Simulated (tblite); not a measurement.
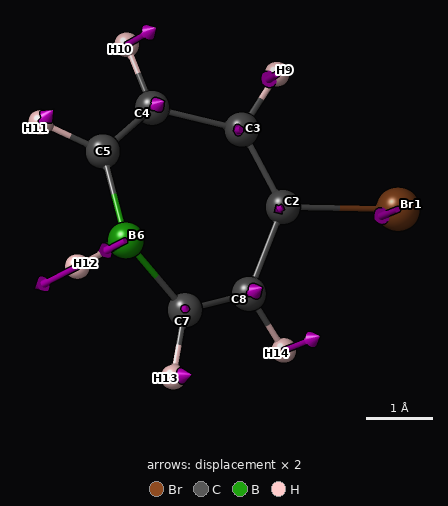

A relaxation of C$_{6}$H$_{6}$BBr. The starting structure is drawn; purple arrows show the displacements, magnified 2 times. The two geometries are superimposed by the best rigid fit.

The picture is a ball-and-stick view, seen at a tilt.

All numbers below come from tblite 0.8.0, GFN2-xTB geometry optimisation, gas phase. 

Q: Describe the change and its energy.

A: Over 56 geometry steps the energy falls by 7.41 kcal/mol. H12 moves most after the best rigid fit: 0.52 Å. Largest moves by element: H 0.52 Å, Br 0.37 Å, B 0.34 Å, C 0.19 Å. Among the contacts that change: C2–C8 1.488 → 1.413 Å, C3–C4 1.469 → 1.412 Å, B6–C7 1.560 → 1.528 Å, C7–C8 1.330 → 1.361 Å. Bond angles that change, for instance: C8–C7–H13 118.0° → 113.3°, C4–C5–H11 118.0° → 113.8°, C3–C2–C8 127.8° → 131.7°.

Timing: the GFN2-xTB geometry optimisation behind this (14 atoms in its input) took 1.1 s of wall time on one thread of Intel Xeon at 2.5 GHz, with a peak memory of 0.18 GiB. The host was shared with other jobs, which can slow a run.
